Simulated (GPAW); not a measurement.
Atomisation calculation, with input and output: AlNH₃

- system: AlNH₃, multiplicity 2
- method: RPBE/real-space grid, UKS, scalar-relativistic datasets (GPAW 26.7.0)

The geometry comes from this level: PBE0-D4/def2-TZVP.

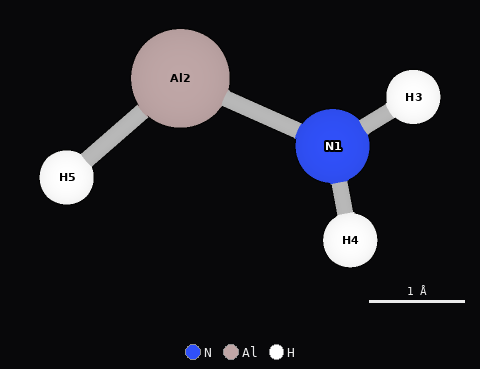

The structure as given in the input (ball-and-stick view, seen at a tilt; atoms are numbered from 1 in the order of the input). Sticks mark near contacts.

**The input (AlH3N.py)**
```python
from ase import Atoms
from ase.io import read
from gpaw import GPAW
from gpaw.utilities.adjust_cell import adjust_cell

atoms = read("AlH3N.sdf")
adjust_cell(atoms, 4.5, h=0.18)
atoms.set_initial_magnetic_moments([1 / len(atoms)] * len(atoms))

calc = GPAW(mode="fd",
            maxiter=100,
            xc="RPBE",
            occupations={"name": "fermi-dirac", "width": 0.0, "fixmagmom": True},
            symmetry="off",
            h=0.18,
            nbands=-1,
            txt="-")
atoms.calc = calc

xcs = ["LDA_X+LDA_C_VWN", "PBE", "GGA_XC_XLYP", "MGGA_X_MS2+GGA_C_REGTPSS", "MGGA_X_SCAN+MGGA_C_SCAN", "revTPSS", "GGA_X_PBEINT+GGA_C_PBEINT", "M06-L"]
e = atoms.get_potential_energy()
e_mol = {"RPBE": e}
for xc in xcs:
    e_mol[xc] = e + calc.get_xc_difference(xc)

e_atom = {}
for symbol in sorted(set(atoms.symbols)):
    atom = Atoms(symbol, cell=atoms.cell, pbc=atoms.pbc)
    atom.center()
    atom.calc = GPAW(mode="fd",
                     h=0.18,
                     xc="RPBE",
                     maxiter=150,
                     symmetry="off",
                     hund=True,
                     txt=f'{symbol}_atom.txt')
    e = atom.get_potential_energy()
    e_atom[symbol] = {"RPBE": e}
    for xc in xcs:
        e_atom[symbol][xc] = e + atom.calc.get_xc_difference(xc)

atomisation = {xc: sum(e_atom[x][xc] for x in atoms.symbols) - e_mol[xc] for xc in e_mol}
for xc, de in atomisation.items():
    print(f'{xc:32} {de:9.3f} eV')
```

**File AlH3N.sdf**
```

     RDKit          3D

  5  4  0  0  0  0  0  0  0  0999 V2000
   -0.1166   -0.6608    0.1751 N   0  0  0  0  0  0  0  0  0  0  0  0
    0.8366    0.8339    0.1208 Al  0  0  0  0  0  2  0  0  0  0  0  0
    0.1485   -1.5053    0.6555 H   0  0  0  0  0  0  0  0  0  0  0  0
   -1.0103   -0.7828   -0.2774 H   0  0  0  0  0  0  0  0  0  0  0  0
    0.1918    2.0414   -0.7154 H   0  0  0  0  0  0  0  0  0  0  0  0
  2  1  1  0
  3  1  1  0
  4  1  1  0
  5  2  1  0
M  RAD  1   2   2
M  END
$$$$
```

Run as:
```bash
python3 AlH3N.py
```

**Output**
```
__  _  _
 | _ |_)|_||  |
 |__||  | ||/\| - 26.7.0

units:  Angstrom and eV
cores:  1
OpenMP: False

Versions:
  Python: 3.12.14
  ASE:    3.29.0
  Numpy:  2.5.5
  Scipy:  1.18.1
  Libxc:  7.0.0

        _gpaw.cpython-312-x86_64-linux-gnu.so

Input parameters:
  mode=FD(),
  h=0.18,
  maxiter=100,
  nbands=-1,
  occupations=Occupations(name='fermi-dirac', width=0.0, fixmagmom=True),
  symmetry=Symmetry(point_group=False, time_reversal=False),
  xc=XC(name='RPBE')

Diagonalizing LCAO Hamiltonian
Converting LCAO to fd mode
         .---------------------------.
        /|                           |
       / |                           |
      /  |                           |
     /   |                           |
    /    |                           |
   /     |                           |
  /      |                           |
 *       |                           |
 |       |                           |
 |       |           HAl             |
 |       |      H H                  |
 |       |                           |
 |       .---------------------------.
 |      /                           /
 |     /                           /
 |    /                           /
 |   /                           /
 |  /                           /
 | /                           /
 |/                           /
 *---------------------------*

Atoms  # Å, Bohr magnetons
|   | symbol |        x |        y |        z |    initial magnetic moments |
|---|--------|----------|----------|----------|-----------------------------|
| 0 |      N | 5.730250 | 5.551150 | 5.605050 | ( 0.0000,  0.0000,  0.2000) |
| 1 |     Al | 6.683450 | 7.045850 | 5.550750 | ( 0.0000,  0.0000,  0.2000) |
| 2 |      H | 5.995350 | 4.706650 | 6.085450 | ( 0.0000,  0.0000,  0.2000) |
| 3 |      H | 4.836550 | 5.429150 | 5.152550 | ( 0.0000,  0.0000,  0.2000) |
| 4 |      H | 6.038650 | 8.253350 | 4.714550 | ( 0.0000,  0.0000,  0.2000) |

Unit cell  # Å
| periodic |         x |         y |         z |   lengths |    angles |
|----------|-----------|-----------|-----------|-----------|-----------|
|       no | 11.520000 |  0.000000 |  0.000000 | 11.520000 | 90.000000 |
|       no |  0.000000 | 12.960000 |  0.000000 | 12.960000 | 90.000000 |
|       no |  0.000000 |  0.000000 | 10.800000 | 10.800000 | 90.000000 |

Number of symmetries: 1
Symmetry operations  # r_c * U_cc + t_c -> r_c
|   | kind |            matrix            |
|---|------|------------------------------|
| 0 |  E   |  1, 0, 0,  0, 1, 0,  0, 0, 1 |

BZ-sampling:
  Number of BZ points: 1
  Number of IBZ points: 1

  Monkhorst-Pack size: [1, 1, 1]
  Monkhorst-Pack shift: [0, 0, 0]

K-points  # in reciprocal-cell coordinates
|   |                                coordinates |     weight |
|---|--------------------------------------------|------------|
| 0 | (  0.00000000,   0.00000000,   0.00000000) | 1.00000000 |

Uniform wave function grid shape: (np.int64(63), np.int64(71), np.int64(59))
Spin-components: 2 (collinear spins)
Bands:           7
Projectors:      19
Spin-degeneracy: 1
Datatype:        float64

  Storage: CPU
  Wave functions: 29_557_584 bytes (29_557_584 per core)

Parallelization:
  kpt:    1
  domain: 1
  band:   1

Density:
  Valence electrons: 11.0
  Components: 2
  Grid points: [64 72 60]
  Charge: 0.0  # |e|

Potential:
  Grid points: [64 72 60]

species:
  N:
    name:    Nitrogen
    Z:       7.0
    valence: 5
    core:    2
    charge:  0.0  # [|e|]
    file:    N.RPBE.gz
    compensation charges:
      type: gauss
      rc: 0.18  # [Å]
      lmax: 2
    cutoffs:
      filter: 1.11  # [Å]
      core: 0.96  # [Å]
    projectors
    | kind |    occ | energy [eV] | rcut [Å] |
    |------|--------|-------------|----------|
    |   2s |  2.000 |     -18.658 |    0.603 |
    |   2p |  3.000 |      -7.050 |    0.529 |
    |    s |        |       8.553 |    0.603 |
    |    p |        |      20.161 |    0.529 |
    |    d |        |       0.000 |    0.577 |

    Using partial waves for N as LCAO basis

  Al:
    name:    Aluminium
    Z:       13.0
    valence: 3
    core:    10
    charge:  0.0  # [|e|]
    file:    Al.RPBE.gz
    compensation charges:
      type: gauss
      rc: 0.34  # [Å]
      lmax: 2
    cutoffs:
      filter: 1.91  # [Å]
      core: 2.36  # [Å]
    projectors
    | kind |    occ | energy [eV] | rcut [Å] |
    |------|--------|-------------|----------|
    |   3s |  2.000 |      -7.732 |    1.085 |
    |   3p |  1.000 |      -2.717 |    1.085 |
    |    s |        |      19.479 |    1.085 |
    |    p |        |      24.495 |    1.085 |
    |    d |        |       0.000 |    1.085 |

    Using partial waves for Al as LCAO basis

  H:
    name:    Hydrogen
    Z:       1.0
    valence: 1
    core:    0
    charge:  0.0  # [|e|]
    file:    H.RPBE.gz
    compensation charges:
      type: gauss
      rc: 0.15  # [Å]
      lmax: 2
    cutoffs:
      filter: 0.85  # [Å]
      core: 0.53  # [Å]
    projectors
    | kind |    occ | energy [eV] | rcut [Å] |
    |------|--------|-------------|----------|
    |   1s |  1.000 |      -6.572 |    0.476 |
    |    s |        |      20.639 |    0.476 |
    |    p |        |       0.000 |    0.476 |

    Using partial waves for H as LCAO basis

Reference energy: -8128.283639  # eV

eigensolver:
  PPCG
  Converge bands: occupied
  niter=2

density mixing:
  MSR1-Mixer
  Pratt-step length: 0.05
  Maximum mixing coefficient: 0.75
  Old densities: 10
  SVD Regularization: 0.005
  Good broyden scale: 1.0
  Trust region scale: 1.0
  Backstep threshold: 4.0
  History deletion threshold: 6.0
  Fourier metric: weight=20.0, sigma=0.015

occupation numbers:
  Fixed magnetic moment: 1.000
  # Zero width

FastPoissonSolver using
    Stencil: 6*3+1=19 point O(h^6) finite-difference Laplacian
    FFT axes: []
    FST axes: [np.int64(2), np.int64(0), np.int64(1)]

xc functional:
  name: RPBE with 2 nearest neighbor stencil
interpolation: tri-quintic # 5. degree polynomial

Initialization done in: 8.008 s

convergence criteria:
- Maximum [total energy] change in last 3 cyles: 0.0005 eV / valence electron
- Maximum integral of absolute [dens]ity change: 0.0001 electrons / valence electron
- Maximum integral of absolute [eigenst]ate change: 4e-08 eV^2 / valence electron
maximum number of iterations: 100

SCF iterations
|iter     |     time |      energy | eigst |  dens |  magmom |
|---------|----------|-------------|-------|-------|---------|
|iter:   1| 00:00:09 |  -23.790029 | +1.13 |       |  +0.9924|
|iter:   2| 00:00:14 |  -23.027683 | +0.16 | -0.36 |  +0.9928|
|iter:   3| 00:00:18 |  -20.660565 | +0.89 | -0.40 |  +0.9968|
|iter:   4| 00:00:21 |  -20.761447 | +0.08 | -0.91 |  +0.9984|
|iter:   5| 00:00:25 |  -20.789924 | -0.59 | -1.16 |  +0.9998|
|iter:   6| 00:00:29 |  -20.792287 | -1.43 | -1.80 |  +0.9999|
|iter:   7| 00:00:33 |  -20.792996c| -2.08 | -2.16 |  +1.0000|
|iter:   8| 00:00:37 |  -20.793040c| -2.68 | -2.70 |  +1.0000|
|iter:   9| 00:00:41 |  -20.793085c| -3.23 | -2.92 |  +1.0000|
|iter:  10| 00:00:45 |  -20.793094c| -3.77 | -3.41 |  +1.0000|
|iter:  11| 00:00:49 |  -20.793098c| -4.30 | -3.39 |  +1.0000|
|iter:  12| 00:00:53 |  -20.793099c| -4.70 | -3.76 |  +1.0000|
|iter:  13| 00:00:57 |  -20.793100c| -5.35 | -4.01c|  +1.0000|
|iter:  14| 00:01:01 |  -20.793100c| -5.86 | -4.54c|  +1.0000|
|iter:  15| 00:01:05 |  -20.793100c| -6.24 | -4.54c|  +1.0000|
|iter:  16| 00:01:09 |  -20.793100c| -6.68 | -4.54c|  +1.0000|
|iter:  17| 00:01:13 |  -20.793100c| -7.25 | -5.32c|  +1.0000|
|iter:  18| 00:01:17 |  -20.793100c| -7.67c| -5.67c|  +1.0000|

Converged in 18 steps
SCF loop duration: 68.468 s (3.804 s/step)
Energy contributions relative to reference atoms: (reference = -8128.283639)

Energy contributions:
  Kinetic:          24.601397
  Coulomb:         -25.460819
  Zero:              0.391060
  External:          0.000000
  Xc:              -20.324738
  Entropy:           0.000000
  Spinorbit:         0.000000
  ----------------------------
  Free energy:     -20.793100
  Extrapolated:    -20.793100

dipole moment: (-0.063869, -0.218358, 0.049070)  # |e|*Ang

Total magnetic moment: (0.000000, 0.000000, 1.000000)

Local magnetic moments
|        x |        y |         z |
|----------|----------|-----------|
| 0.000000 | 0.000000 |  0.010232 |  # N    0
| 0.000000 | 0.000000 |  0.204379 |  # Al   1
| 0.000000 | 0.000000 | -0.000072 |  # H    2
| 0.000000 | 0.000000 |  0.006101 |  # H    3
| 0.000000 | 0.000000 |  0.040890 |  # H    4

Fermi levels: -2.340, -3.712
Eigenvalues  # (at kpt = [0.000, 0.000, 0.000])
| band index |      eig [eV] | occ [0-1] |      eig [eV] | occ [0-1] |
|------------|---------------|-----------|---------------|-----------|
|          0 |       -20.577 |     1.000 |       -20.552 |     1.000 |
|          1 |       -11.767 |     1.000 |       -11.730 |     1.000 |
|          2 |       -10.600 |     1.000 |       -10.378 |     1.000 |
|          3 |        -8.051 |     1.000 |        -7.723 |     1.000 |
|          4 |        -6.228 |     1.000 |        -6.209 |     1.000 |
|          5 |        -4.555 |     1.000 |        -2.870 |     0.000 |
|          6 |        -1.810 |     0.000 |        -1.169 |     0.000 |

Gap: 1.060 eV
Transition (v -> c):
  (s=1, k=0, n=5, [0.00, 0.00, 0.00]) -> (s=0, k=0, n=6, [0.00, 0.00, 0.00])
No difference between direct/indirect transitions
vacuum-level: 0.000  # V
RPBE                                14.028 eV
LDA_X+LDA_C_VWN                     16.372 eV
PBE                                 14.531 eV
GGA_XC_XLYP                         14.443 eV
MGGA_X_MS2+GGA_C_REGTPSS            14.486 eV
MGGA_X_SCAN+MGGA_C_SCAN             14.521 eV
revTPSS                             14.633 eV
GGA_X_PBEINT+GGA_C_PBEINT           14.800 eV
M06-L                               14.523 eV
```

**Summary**

| quantity | value |
| --- | --- |
| outcome | converged |
| energy relative to the program's reference atoms | −20.7931 eV |
| atomisation energy | 14.028 eV |
| dipole moment | 1.12 D |
| hardware | 1 thread of Intel Xeon @ 2.50GHz (Skylake/Cascade Lake), 16 GiB of memory available, shared host |
| wall time | 7.3 min |
| peak memory | 1.7 GiB |

Settings chosen away from the usual ones: nbands set to -1.
